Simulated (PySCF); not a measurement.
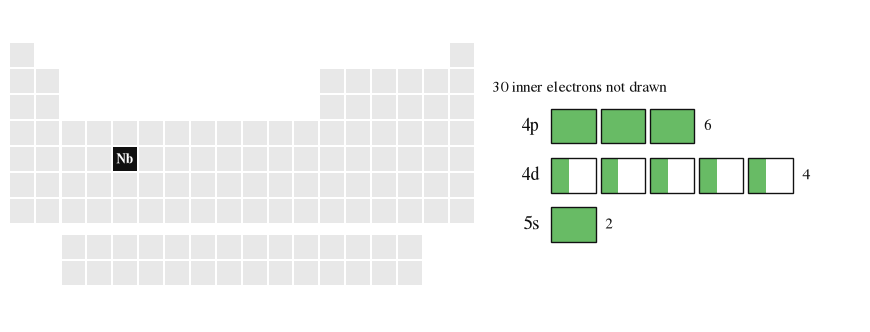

Fig. 1: Left, the place of niobium in the periodic table; right, the outer shells of the nominal configuration: a box for each of the 2l + 1 orbitals, shaded by the share of the shell that is filled, with the electron count at the right.

Atomic calculation for Nb⁻

- system: Nb⁻, configuration 1s2 2s2 2p6 3s2 3p6 3d10 4s2 4p6 4d4 5s2, multiplicity 5.
- method: unrestricted PBE0, aug-cc-pwCVDZ-PP with ECP28, scalar-relativistic core potential (PySCF)

Output (extracts):
```
damping factor = 0
level_shift factor = 0
DIIS = <class 'pyscf.scf.diis.CDIIS'>
diis_start_cycle = 1
diis_space = 10
diis_damp = 0
SCF conv_tol = 1e-09
SCF conv_tol_grad = None
number electrons alpha = 9  beta = 5
XC functionals = PBE0
    C. Adamo and V. Barone.,  J. Chem. Phys. 110, 6158 (1999)
    M. Ernzerhof and G. E. Scuseria.,  J. Chem. Phys. 110, 5029 (1999)
cycle= 1 E= -56.6514028395926  delta_E= -0.0124  |g|= 0.0201  |ddm|= 0.983
cycle= 2 E= -56.6530679623864  delta_E= -0.00167  |g|= 0.0191  |ddm|= 0.313
cycle= 3 E= -56.6534681280704  delta_E= -0.0004  |g|= 0.00536  |ddm|= 0.103
cycle= 4 E= -56.6537035515342  delta_E= -0.000235  |g|= 0.0018  |ddm|= 0.123
cycle= 5 E= -56.6537308526922  delta_E= -2.73e-05  |g|= 0.000334  |ddm|= 0.0492
cycle= 6 E= -56.6537313148236  delta_E= -4.62e-07  |g|= 7.3e-05  |ddm|= 0.00394
cycle= 7 E= -56.6537313329965  delta_E= -1.82e-08  |g|= 2.78e-05  |ddm|= 0.000777
cycle= 8 E= -56.6537313352063  delta_E= -2.21e-09  |g|= 8.15e-06  |ddm|= 0.000267
cycle= 9 E= -56.6537313354687  delta_E= -2.62e-10  |g|= 9.51e-07  |ddm|= 7.16e-05
converged SCF energy = -56.6537313354687  <S^2> = 6.0733027  2S+1 = 5.0292356
```

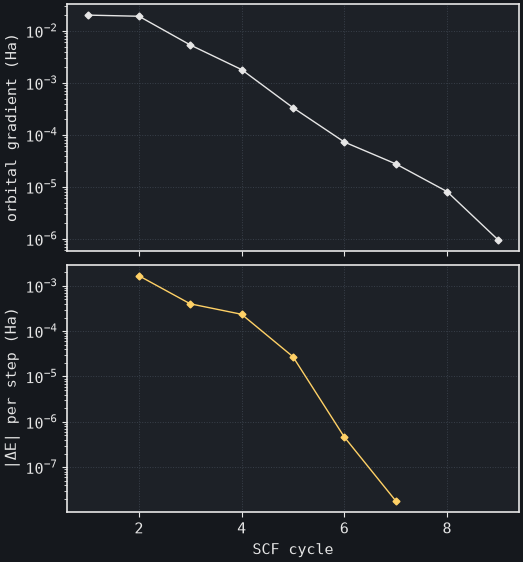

Fig. 2: Convergence: orbital gradient and change of the energy from step to step (the smallest changes aren't drawn) against the SCF cycle. The residual falls almost steadily, with no more than small rises or pauses. It goes from 0.020 to 9.5×10⁻⁷ in 9 steps.

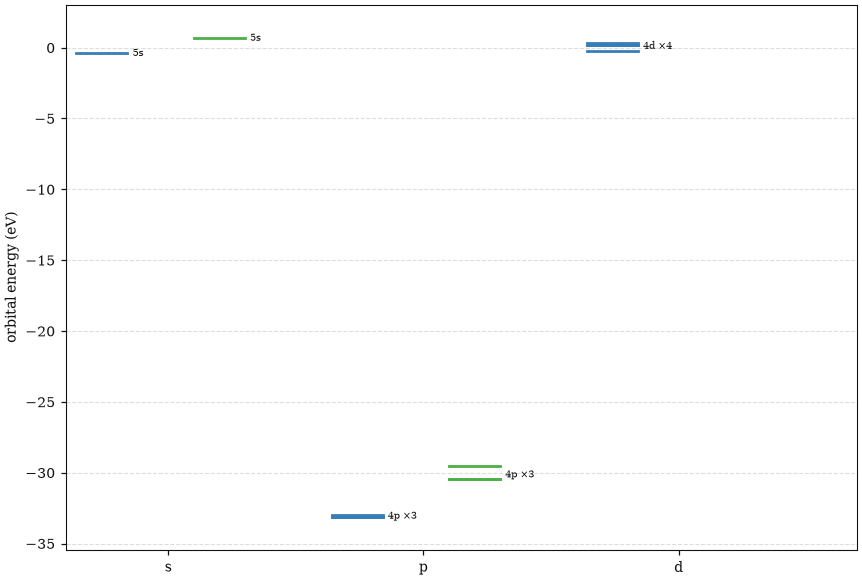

Fig. 3: Orbital energies of the mean field, from the top down to −33.1 eV, by angular momentum, α spin at the left of each column and β at the right; ×n counts the orbitals under one label. The highest filled orbital is 5s β at 0.671 eV, the lowest empty one p β at 2.32 eV. A filled level above zero isn't a property of the atom (see the remarks).

Input:
```python
from pyscf import gto, scf, dft, mp, cc
mol = gto.M(atom="Nb 0 0 0", charge=-1, spin=4, symmetry="D2h",
            basis="aug-cc-pwCVDZ-PP",
            ecp="aug-cc-pwCVDZ-PP")
mf = dft.UKS(mol, xc="PBE0")
mf.irrep_nelec = {'Ag': (3, 2), 'B1g': (1, 0), 'B2g': (1, 0), 'B3g': (1, 0), 'B1u': (1, 1), 'B2u': (1, 1), 'B3u': (1, 1)}
mf.kernel()
```

The script is an equivalent of what the driver set up; the driver started from orbitals of its own, so the log can be shorter than this script's would be, and it computed the properties (radii, ⟨L²⟩, response) afterwards. It held the occupations shell by shell, which the script's counts by irreducible representation don't always enforce.

Key numbers:

```
                                                quantity                                        value
                                                 outcome  converged; a filled orbital lies above zero
total energy (valence electrons, under a core potential)                           −56.653731 hartree
                                                    ⟨S²⟩                                        6.073
                                                    ⟨L²⟩                                         6.06
                                          SCF iterations                                            9
                                                hardware                    1 CPU thread, shared host
                                                CPU time                      2.9 s (integrals apart)
```

Notes:

The highest filled orbital (5s, 0.671 eV) lies above zero. That is common for anions, where the functional's self-interaction leaves the outer electrons unbound; only the finite basis holds them, so such levels depend on it.
